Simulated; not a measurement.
**Gd2SO2: single-point calculation**

- system: Gd2SO2 (P-3m1, 5 atoms in the cell)
- method: DFT, r2SCAN, plane waves, PAW, no spin polarisation

The structure was built on a prototype by a generator; it need not be a known phase. Figures and captions count atoms from 1; the log counts them from 0 in places.

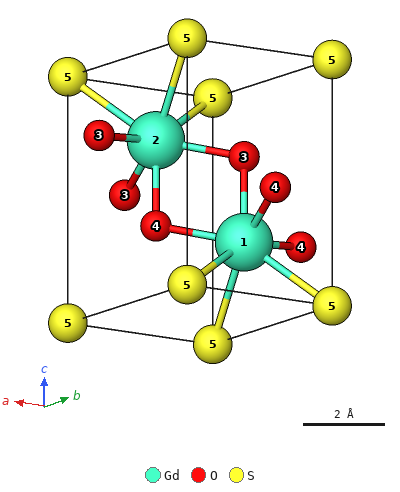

Figure 1. The structure as given in the input (ball-and-stick view of the cell of the calculation, seen at an oblique angle; bonded neighbours outside the cell are drawn too; atoms are numbered from 1 in the order of the input).

Input file
```yaml
crystal:
  lattice:
    - [3.853778293378, 0.0, 0.0]
    - [-1.926889146689, 3.337469902619, 0.0]
    - [0.0, 0.0, 6.6701099101]
  atoms:
    - { symbol: Gd, position: [0.3333333333333, 0.6666666666667, 0.2816575355] }
    - { symbol: Gd, position: [0.6666666666667, 0.3333333333333, 0.7183424645] }
    - { symbol: O, position: [0.3333333333333, 0.6666666666667, 0.62874318] }
    - { symbol: O, position: [0.6666666666667, 0.3333333333333, 0.37125682] }
    - { symbol: S, position: [0.0, 0.0, 0.0] }
basis:
  ecutwfc: 500
  ecutrho_ratio: 4
kpoints:
  mp_grid: { grid: [8, 8, 4] }
hamiltonian:
  xc: r2scan
scf:
  occupations: { method: gaussian, width: 0.05 }
  algorithm: density_mixing
output:
  forces: true
  stress: true
```

Command:
```bash
dft run input.yaml --threads 4 --pin off --max-ram 8192MiB --backend cpu --events-out ev --progress --plain --runs-dir out
```

Log
```
band count auto-derived: 39 (N_el = 54.0; filled up to band 27; 33 by the electrons, moments and atoms)
Engine: dft, aarch64-unknown-linux-gnu
Pseudopotentials: kind: paw
Pseudopotential: Gd, paw, valence charge 18, recommended cutoff 500 eV (meta_gga), Gd.paw
Pseudopotential: O, paw, valence charge 6, recommended cutoff 500 eV (meta_gga), O.paw
Pseudopotential: S, paw, valence charge 6, recommended cutoff 500 eV (meta_gga), S.paw
Functional definition: r2SCAN
  parameter k0 = 0.174
  parameter k1 = 0.065
  parameter a1 = 4.9479
  exchange = r2scan_x(k0 = k0, k1 = k1, a1 = a1)
  correlation = r2scan_c
Crystal: 5 atoms, lattice volume = 85.790 Å³
Basis set: ecut = 500 eV, 2143 PW (Γ), exchange–correlation on 120×120×200 points (64 copies of the dense FFT grid, shifted against one another)
Bands: 39, of which v1, the nominal top of the filled ones, is band 27 counted from 1 (26 counted from 0)
Symmetry: 12 space group operations
Space group: P-3m1 (ITA 164), of the structure as read, at distance tolerance 4.4e-5 Å
k-points: 35 of 256
Non-local potential: Gd, projectors of the file, l = 0: 3, l = 1: 2, l = 2: 2, l = 3: 3
Non-local potential: O, projectors of the file, l = 0: 2, l = 1: 2, l = 2: 1
Non-local potential: S, projectors of the file, l = 0: 2, l = 1: 2, l = 2: 2
PAW form: soft (Blöchl's): semilocal exchange-correlation on the pseudo side does not see the compensation charge
PAW frozen core: Gd, regenerated for the run's functional (the file was generated under x = pbe(κ = 0.804, μ = 0.2195149727645171), c = pbe(β = 0.06672455060314922))
PAW frozen core: O, regenerated for the run's functional (the file was generated under x = pbe(κ = 0.804, μ = 0.2195149727645171), c = pbe(β = 0.06672455060314922))
PAW frozen core: S, regenerated for the run's functional (the file was generated under x = pbe(κ = 0.804, μ = 0.2195149727645171), c = pbe(β = 0.06672455060314922))
PAW one-centre angular grid: Gd, 2702 points (default); XC on 224 Gauss nodes
PAW one-centre angular grid: O, 302 points (default); XC on 160 Gauss nodes
PAW one-centre angular grid: S, 302 points (default); XC on 160 Gauss nodes
Initial density: superposition of atomic densities (chi_scale 0.1, normalization cell, long waves kept (reshape's long-wave potential 0.10 eV rms))
Initial wavefunctions: pseudopotential atomic-orbital guess
Functional: x = r2scan, c = r2scan; τ floored in thin density (d = 2e-4 eV/Å³)
SCF iter   1: F=—  HF=-20728.050587 eV  |F-HF|=—  |Δ(HF+E_count)|=         —  Δρ=8.32e-2  dr2=7.14e0  dr2_τ=2.37e-1  ethr=3.10e-3  ⟨swp⟩=4.7  Hψ=4765  notcnv=0  defer=3
preconditioner: auto → Kerker (q_TF=auto, 2.526 Å⁻¹)  [metal: Δε(μ)=0.007 eV  Ē_g=10.004 eV  σ=0.050 eV  W_gap=0.08  n_scr=22 (ndim 8)  ℏωp=28.3 eV  f_vac=0.000  D(μ)=61.87/eV (n_scr^D=2070)]
SCF iter   2: F=—  HF=-20724.882819 eV  |F-HF|=—  |Δ(HF+E_count)|=    3.17e0  Δρ=2.97e-2  dr2=1.18e0  dr2_τ=1.37e-1  ethr=3.10e-3  ⟨swp⟩=2.9  Hψ=2658  notcnv=0  defer=170
SCF iter   3: F=—  HF=-20724.812117 eV  |F-HF|=—  |Δ(HF+E_count)|=   7.07e-2  Δρ=1.84e-2  dr2=6.57e-1  dr2_τ=1.18e-2  ethr=2.19e-3  ⟨swp⟩=3.2  Hψ=2361  notcnv=0  defer=62
SCF iter   4: F=—  HF=-20724.974653 eV  |F-HF|=—  |Δ(HF+E_count)|=   1.63e-1  Δρ=1.31e-2  dr2=2.08e-1  dr2_τ=5.67e-3  ethr=1.22e-3  ⟨swp⟩=3.0  Hψ=2776  notcnv=0  defer=62
SCF iter   5: F=—  HF=-20724.866982 eV  |F-HF|=—  |Δ(HF+E_count)|=   1.08e-1  Δρ=5.63e-3  dr2=7.50e-2  dr2_τ=1.26e-3  ethr=3.85e-4  ⟨swp⟩=3.1  Hψ=2330  notcnv=0  defer=53
SCF iter   6: F=—  HF=-20724.837439 eV  |F-HF|=—  |Δ(HF+E_count)|=   2.95e-2  Δρ=2.73e-3  dr2=2.00e-2  dr2_τ=1.07e-4  ethr=1.39e-4  ⟨swp⟩=3.0  Hψ=2403  notcnv=0  defer=53
SCF iter   7: F=—  HF=-20724.838688 eV  |F-HF|=—  |Δ(HF+E_count)|=   1.25e-3  Δρ=1.86e-3  dr2=4.78e-3  dr2_τ=1.75e-4  ethr=3.70e-5  ⟨swp⟩=2.7  Hψ=2864  notcnv=0  defer=55
SCF iter   8: F=—  HF=-20724.835993 eV  |F-HF|=—  |Δ(HF+E_count)|=         —  Δρ=4.90e-2  dr2=2.77e-1  dr2_τ=4.61e-2  ethr=8.85e-6  ⟨swp⟩=2.3  Hψ=2417  notcnv=0  defer=55
Mixer restart at iter 8: flushing history
SCF iter   9: F=—  HF=-20729.617624 eV  |F-HF|=—  |Δ(HF+E_count)|=    4.78e0  Δρ=8.05e-3  dr2=3.49e-2  dr2_τ=4.20e-3  ethr=8.85e-6  ⟨swp⟩=3.5  Hψ=4071  notcnv=0  defer=61
SCF iter  10: F=—  HF=-20729.640637 eV  |F-HF|=—  |Δ(HF+E_count)|=   2.30e-2  Δρ=6.81e-3  dr2=3.87e-2  dr2_τ=3.62e-3  ethr=8.85e-6  ⟨swp⟩=2.2  Hψ=2846  notcnv=0  defer=171
SCF iter  11: F=—  HF=-20729.623522 eV  |F-HF|=—  |Δ(HF+E_count)|=   1.71e-2  Δρ=1.63e-3  dr2=5.12e-3  dr2_τ=2.27e-4  ethr=8.85e-6  ⟨swp⟩=2.6  Hψ=2536  notcnv=0  defer=171
SCF iter  12: F=—  HF=-20729.621066 eV  |F-HF|=—  |Δ(HF+E_count)|=   2.46e-3  Δρ=1.05e-3  dr2=1.99e-3  dr2_τ=3.71e-5  ethr=8.85e-6  ⟨swp⟩=2.0  Hψ=2167  notcnv=0  defer=171
SCF iter  13: F=—  HF=-20729.620650 eV  |F-HF|=—  |Δ(HF+E_count)|=   4.16e-4  Δρ=7.53e-4  dr2=6.75e-4  dr2_τ=1.40e-5  ethr=3.69e-6  ⟨swp⟩=2.0  Hψ=2559  notcnv=0  defer=171
SCF iter  14: F=—  HF=-20729.620269 eV  |F-HF|=—  |Δ(HF+E_count)|=         —  Δρ=2.73e-4  dr2=2.26e-4  dr2_τ=3.12e-6  ethr=1.25e-6  ⟨swp⟩=2.0  Hψ=2699  notcnv=0  defer=171
Mixer restart at iter 14: flushing history
SCF iter  15: F=—  HF=-20729.620222 eV  |F-HF|=—  |Δ(HF+E_count)|=   4.75e-5  Δρ=1.92e-4  dr2=9.80e-5  dr2_τ=3.17e-6  ethr=4.19e-7  ⟨swp⟩=2.8  Hψ=2074  notcnv=0  defer=171
SCF iter  16: F=—  HF=-20729.620228 eV  |F-HF|=—  |Δ(HF+E_count)|=   5.86e-6  Δρ=2.38e-4  dr2=8.75e-5  dr2_τ=4.30e-6  ethr=1.82e-7  ⟨swp⟩=2.0  Hψ=2032  notcnv=0  defer=171
SCF iter  17: F=—  HF=-20729.620201 eV  |F-HF|=—  |Δ(HF+E_count)|=   2.71e-5  Δρ=6.03e-5  dr2=1.18e-5  dr2_τ=1.08e-7  ethr=1.62e-7  ⟨swp⟩=2.0  Hψ=1962  notcnv=0  defer=171
SCF iter  18: F=—  HF=-20729.620198 eV  |F-HF|=—  |Δ(HF+E_count)|=   2.37e-6  Δρ=3.21e-5  dr2=1.33e-6  dr2_τ=4.35e-8  ethr=2.18e-8  ⟨swp⟩=2.3  Hψ=2102  notcnv=0  defer=171
SCF iter  19: F=—  HF=-20729.620197 eV  |F-HF|=—  |Δ(HF+E_count)|=   7.51e-7  Δρ=1.31e-5  dr2=2.22e-7  dr2_τ=1.63e-9  ethr=2.46e-9  ⟨swp⟩=2.8  Hψ=2499  notcnv=0  defer=171
SCF iter  20: F=-20729.620197 eV  HF=-20729.620197 eV  |F-HF|=2.47e-9  |Δ(HF+E_count)|=   1.51e-7  Δρ=5.44e-6  dr2=1.59e-8  dr2_τ=2.15e-9  ethr=1.85e-10  ⟨swp⟩=11.8  Hψ=7602  notcnv=0
SCF 1 converged in 20 iterations: F = -20729.620197 eV  dr2 = 1.59e-8
  greatest PAW one-centre occupation: 0.982 electrons in one spin orbital (limit 2), on the Gd atom at site 1 (counted from 0), in its partial waves of l = 3
Symmetry: 6 space group operations
k-points: 46 of 256
SCF iter   1: F=-20720.237443 eV  HF=-20728.050582 eV  |F-HF|=7.81e0  |Δ(HF+E_count)|=         —  Δρ=8.32e-2  dr2=7.14e0  dr2_τ=2.37e-1  ethr=3.10e-3  ⟨swp⟩=4.7  Hψ=6269  notcnv=0  defer=5
SCF iter   2: F=-20724.348988 eV  HF=-20724.882818 eV  |F-HF|=5.34e-1  |Δ(HF+E_count)|=    3.17e0  Δρ=2.97e-2  dr2=1.18e0  dr2_τ=1.37e-1  ethr=3.10e-3  ⟨swp⟩=2.9  Hψ=3491  notcnv=0  defer=225
SCF iter   3: F=-20724.506116 eV  HF=-20724.812115 eV  |F-HF|=3.06e-1  |Δ(HF+E_count)|=   7.07e-2  Δρ=1.84e-2  dr2=6.57e-1  dr2_τ=1.18e-2  ethr=2.19e-3  ⟨swp⟩=3.3  Hψ=3113  notcnv=0  defer=78
SCF iter   4: F=-20724.646261 eV  HF=-20724.974633 eV  |F-HF|=3.28e-1  |Δ(HF+E_count)|=   1.63e-1  Δρ=1.31e-2  dr2=2.08e-1  dr2_τ=5.67e-3  ethr=1.22e-3  ⟨swp⟩=3.0  Hψ=3657  notcnv=0  defer=78
SCF iter   5: F=-20724.760791 eV  HF=-20724.866974 eV  |F-HF|=1.06e-1  |Δ(HF+E_count)|=   1.08e-1  Δρ=5.63e-3  dr2=7.50e-2  dr2_τ=1.26e-3  ethr=3.85e-4  ⟨swp⟩=3.1  Hψ=3061  notcnv=0  defer=67
SCF iter   6: F=-20724.777714 eV  HF=-20724.837442 eV  |F-HF|=5.97e-2  |Δ(HF+E_count)|=   2.95e-2  Δρ=2.73e-3  dr2=2.00e-2  dr2_τ=1.07e-4  ethr=1.39e-4  ⟨swp⟩=3.0  Hψ=3166  notcnv=0  defer=67
SCF iter   7: F=-20724.788069 eV  HF=-20724.838692 eV  |F-HF|=5.06e-2  |Δ(HF+E_count)|=   1.25e-3  Δρ=1.86e-3  dr2=4.78e-3  dr2_τ=1.75e-4  ethr=3.70e-5  ⟨swp⟩=2.7  Hψ=3761  notcnv=0  defer=69
SCF iter   8: F=-20729.643752 eV  HF=-20724.835993 eV  |F-HF|=4.81e0  |Δ(HF+E_count)|=         —  Δρ=4.80e-2  dr2=2.46e-1  dr2_τ=4.55e-2  ethr=8.85e-6  ⟨swp⟩=2.3  Hψ=3202  notcnv=0  defer=69
Mixer restart at iter 8: flushing history
iteration 8: the lowest order of the open f orbitals that was found in this iteration's bands is taken; the next order that was found lies 66 meV over it there
SCF iter   9: F=-20729.696525 eV  HF=-20729.715931 eV  |F-HF|=1.94e-2  |Δ(HF+E_count)|=    4.88e0  Δρ=7.78e-3  dr2=3.01e-2  dr2_τ=3.80e-3  ethr=8.85e-6  ⟨swp⟩=3.3  Hψ=4749  notcnv=0  defer=77
SCF iter  10: F=-20729.694299 eV  HF=-20729.737903 eV  |F-HF|=4.36e-2  |Δ(HF+E_count)|=   2.20e-2  Δρ=6.53e-3  dr2=3.60e-2  dr2_τ=3.18e-3  ethr=8.85e-6  ⟨swp⟩=2.0  Hψ=3729  notcnv=0  defer=227
SCF iter  11: F=-20729.714318 eV  HF=-20729.719893 eV  |F-HF|=5.57e-3  |Δ(HF+E_count)|=   1.80e-2  Δρ=1.64e-3  dr2=4.39e-3  dr2_τ=2.49e-4  ethr=8.85e-6  ⟨swp⟩=2.5  Hψ=3382  notcnv=0  defer=227
SCF iter  12: F=-20729.714391 eV  HF=-20729.717291 eV  |F-HF|=2.90e-3  |Δ(HF+E_count)|=   2.60e-3  Δρ=1.09e-3  dr2=1.78e-3  dr2_τ=3.71e-5  ethr=8.13e-6  ⟨swp⟩=2.0  Hψ=3017  notcnv=0  defer=227
SCF iter  13: F=-20729.716050 eV  HF=-20729.716903 eV  |F-HF|=8.53e-4  |Δ(HF+E_count)|=   3.88e-4  Δρ=7.70e-4  dr2=5.55e-4  dr2_τ=1.47e-5  ethr=3.29e-6  ⟨swp⟩=2.0  Hψ=3361  notcnv=0  defer=227
SCF iter  14: F=-20729.716376 eV  HF=-20729.716516 eV  |F-HF|=1.41e-4  |Δ(HF+E_count)|=         —  Δρ=2.47e-4  dr2=1.57e-4  dr2_τ=2.78e-6  ethr=1.03e-6  ⟨swp⟩=2.0  Hψ=3564  notcnv=0  defer=227
Mixer restart at iter 14: flushing history
SCF iter  15: F=-20729.716434 eV  HF=-20729.716480 eV  |F-HF|=4.62e-5  |Δ(HF+E_count)|=   3.64e-5  Δρ=1.70e-4  dr2=6.43e-5  dr2_τ=2.67e-6  ethr=2.92e-7  ⟨swp⟩=3.0  Hψ=2967  notcnv=0  defer=227
SCF iter  16: F=-20729.716425 eV  HF=-20729.716486 eV  |F-HF|=6.13e-5  |Δ(HF+E_count)|=   6.33e-6  Δρ=1.88e-4  dr2=5.69e-5  dr2_τ=2.48e-6  ethr=1.19e-7  ⟨swp⟩=2.0  Hψ=2670  notcnv=0  defer=227
SCF iter  17: F=-20729.716459 eV  HF=-20729.716467 eV  |F-HF|=8.04e-6  |Δ(HF+E_count)|=   1.93e-5  Δρ=5.78e-5  dr2=5.88e-6  dr2_τ=1.36e-7  ethr=1.05e-7  ⟨swp⟩=2.0  Hψ=2650  notcnv=0  defer=227
SCF iter  18: F=-20729.716463 eV  HF=-20729.716465 eV  |F-HF|=2.14e-6  |Δ(HF+E_count)|=   2.23e-6  Δρ=2.78e-5  dr2=1.15e-6  dr2_τ=3.55e-8  ethr=1.09e-8  ⟨swp⟩=2.2  Hψ=2594  notcnv=0  defer=227
SCF iter  19: F=-20729.716502 eV  HF=-20729.715880 eV  |F-HF|=6.23e-4  |Δ(HF+E_count)|=         —  Δρ=1.71e-3  dr2=2.69e-4  dr2_τ=5.38e-5  ethr=2.12e-9  ⟨swp⟩=3.4  Hψ=4246  notcnv=0  defer=227
Mixer restart at iter 19: flushing history
SCF iter  20: F=-20729.716541 eV  HF=-20729.716501 eV  |F-HF|=3.99e-5  |Δ(HF+E_count)|=   6.21e-4  Δρ=4.26e-4  dr2=1.96e-5  dr2_τ=3.44e-6  ethr=2.12e-9  ⟨swp⟩=3.3  Hψ=4110  notcnv=0  defer=227
SCF iter  21: F=-20729.716544 eV  HF=-20729.716545 eV  |F-HF|=5.35e-7  |Δ(HF+E_count)|=   4.35e-5  Δρ=3.53e-5  dr2=7.28e-7  dr2_τ=7.84e-8  ethr=2.12e-9  ⟨swp⟩=2.2  Hψ=3065  notcnv=0  defer=227
SCF iter  22: F=-20729.716544 eV  HF=-20729.716545 eV  |F-HF|=6.99e-7  |Δ(HF+E_count)|=   1.62e-7  Δρ=2.15e-5  dr2=4.27e-7  dr2_τ=3.76e-8  ethr=1.35e-9  ⟨swp⟩=2.0  Hψ=3073  notcnv=0  defer=227
SCF iter  23: F=-20729.716546 eV  HF=-20729.716534 eV  |F-HF|=1.19e-5  |Δ(HF+E_count)|=         —  Δρ=2.38e-4  dr2=5.20e-6  dr2_τ=1.03e-6  ethr=7.90e-10  ⟨swp⟩=3.0  Hψ=3183  notcnv=0  defer=227
Mixer restart at iter 23: flushing history
SCF iter  24: F=-20729.716546 eV  HF=-20729.716545 eV  |F-HF|=1.13e-6  |Δ(HF+E_count)|=   1.15e-5  Δρ=7.44e-5  dr2=5.66e-7  dr2_τ=1.19e-7  ethr=7.90e-10  ⟨swp⟩=2.0  Hψ=3040  notcnv=0  defer=227
SCF iter  25: F=-20729.716546 eV  HF=-20729.716546 eV  |F-HF|=1.16e-9  |Δ(HF+E_count)|=   1.09e-6  Δρ=3.50e-5  dr2=2.54e-7  dr2_τ=4.27e-8  ethr=7.90e-10  ⟨swp⟩=2.0  Hψ=3040  notcnv=0  defer=227
SCF iter  26: F=-20729.716547 eV  HF=-20729.716547 eV  |F-HF|=1.38e-9  |Δ(HF+E_count)|=   1.30e-7  Δρ=6.92e-6  dr2=1.24e-8  dr2_τ=1.14e-9  ethr=1.85e-10  ⟨swp⟩=11.7  Hψ=9667  notcnv=0
SCF 2 converged in 26 iterations: F = -20729.716547 eV  dr2 = 1.24e-8
  greatest PAW one-centre occupation: 0.981 electrons in one spin orbital (limit 2), on the Gd atom at site 1 (counted from 0), in its partial waves of l = 3
SCF converged after 26 iterations
Free energy (F): -20729.716547 eV
Harris-Foulkes:  -20729.716547 eV  (|F-HF|=1.38e-9)
Internal energy: -20729.705713 eV  (E = F + TS)
E sigma→0 (E₀):  -20729.711130 eV
Entropy (-TS):   -0.010834 eV (-2.167 meV/atom)
Fermi energy:    10.925733 eV
--- Per-component energies (eV) ---
  E_band       = 21.921595
  E_kinetic    = 1271.699951
  E_local      = -5104.339979  (includes V_loc(G=0)·N_el)
  E_nonlocal   = 704.726682
  E_hartree    = 2119.399483
  E_xc         = -693.525897
  E_vxc        = -876.625847  (∫ρ·V_xc dr)
  E_paw        = -13859.904559  (= ΣΔE_a)
  E_vpaw       = -260.785562  (= ΣTr[D̂ρ^β])
  E_aug_tail   = 0.002052  (compensation charges beyond the density's cutoff)
  E_vtau       = 48.447223  (kinetic-family band-sum trace: ∫τ·v_τ [+ j·A + Jᵃ·Aᵃ] dr)
  E_ewald      = -5168.268447
  E_core_change = 0.505002  (= ΣΔE_core)
  E_smearing   = -0.010834  (= −TS)
  E_closure    = -0.000000  (closes the sum)
  Σ components = -20729.716547   (vs F -20729.716547, Δ=0.00e0)
--- Forces (eV/Å), atoms counted from 1 ---
  atom   1  Gd     0.00000000    -0.00000000    -0.12188624
  atom   2  Gd    -0.00000000     0.00000000     0.12188624
  atom   3  O     -0.00000000    -0.00000000     0.11465057
  atom   4  O      0.00000000     0.00000000    -0.11465057
  atom   5  S      0.00000000    -0.00000000     0.00000000
  max |Σ_I F_I| component: 3.70e-17 eV/Å
--- Stress (GPa, compression-positive) ---
       -2.004014      -0.000634       0.000000
        0.000634      -2.004014      -0.000000
        0.000000      -0.000000      -1.979389
  P = ⅓ Tr σ = -1.9958 GPa (-19.958 kbar)
--- Band table (eV; the first three rows and the last of 46) ---
  k-point 0: bands = ["-31.9337", "-31.8852", "-10.3840", "-9.1951", "-9.1951", "-9.1050", "-9.1037", "-9.1037", "-7.1932", "-6.6264", "-1.0182", "7.1155", "7.1155", "7.2183", "7.3122", "7.4480", "7.4480", "9.5184", "9.7439", "9.7439", "10.2273", "10.2449", "10.2449", "10.6271", "10.6790", "10.7676", "10.7676", "11.0177", "12.3029", "12.3627", "12.3627", "12.4712", "12.5827", "12.5827", "14.6266", "15.7034", "15.7034", "16.1439", "17.5556"]
  k-point 1: bands = ["-31.9321", "-31.8868", "-10.3508", "-9.1934", "-9.1934", "-9.1787", "-9.1055", "-9.1055", "-7.1922", "-6.5597", "-1.0755", "7.0187", "7.0352", "7.0352", "7.5240", "7.5240", "7.7831", "9.2372", "9.7532", "9.7532", "10.2328", "10.2683", "10.2683", "10.4948", "10.7258", "10.7560", "10.7560", "11.0288", "12.3196", "12.3805", "12.3805", "12.4480", "12.5789", "12.5789", "14.8591", "15.9016", "15.9016", "16.2738", "17.1900"]
  k-point 2: bands = ["-31.9303", "-31.8886", "-10.3141", "-9.2537", "-9.1915", "-9.1915", "-9.1073", "-9.1073", "-7.1910", "-6.4946", "-1.1328", "6.9534", "6.9752", "6.9752", "7.5793", "7.5793", "8.4846", "8.5766", "9.7620", "9.7620", "10.2379", "10.2932", "10.2932", "10.4245", "10.7351", "10.7444", "10.7444", "11.0397", "12.3391", "12.3990", "12.3990", "12.4262", "12.5759", "12.5759", "15.1785", "16.1634", "16.1879", "16.1879", "16.8094"]
  k-point 45: bands = ["-31.8786", "-31.8724", "-10.6167", "-10.5531", "-9.5292", "-9.3719", "-9.2422", "-9.1977", "-5.8423", "-5.7834", "-0.7585", "6.8541", "7.2710", "7.4200", "7.8548", "8.0015", "8.5573", "8.8496", "8.9298", "9.0256", "10.2184", "10.2710", "10.2885", "10.3456", "10.3736", "10.4022", "10.9229", "10.9346", "12.3628", "12.3758", "12.3924", "12.4425", "12.4859", "12.5185", "14.5231", "16.2571", "17.0910", "17.3173", "17.6888"]
```

Summary

- outcome: converged
- space group (tolerance 0.01 Å): P-3m1 (164)
- electrons treated: 54
- free energy: −20729.7165 eV
- Fermi energy: 10.926 eV
- pressure: −2.00 GPa
- largest force (length of the vector): 0.122 eV/Å
- hardware: 4 threads of Arm Neoverse V1, 24 GiB of memory available, shared host
- wall time: 56 s (CPU time 3 min)
- peak memory: 0.61 GiB

Settings chosen away from the usual ones: scf.algorithm = "density_mixing", magnetization = null. These settings are looser than, or depart from, a standard set-up, so the numbers are not reference values for this system. Warnings of the run: the search outside the symmetry group is no proof of a minimum. The f shell of Gd is treated without spin polarisation, U or a localised state, so a metallic result may be an artefact of the set-up.
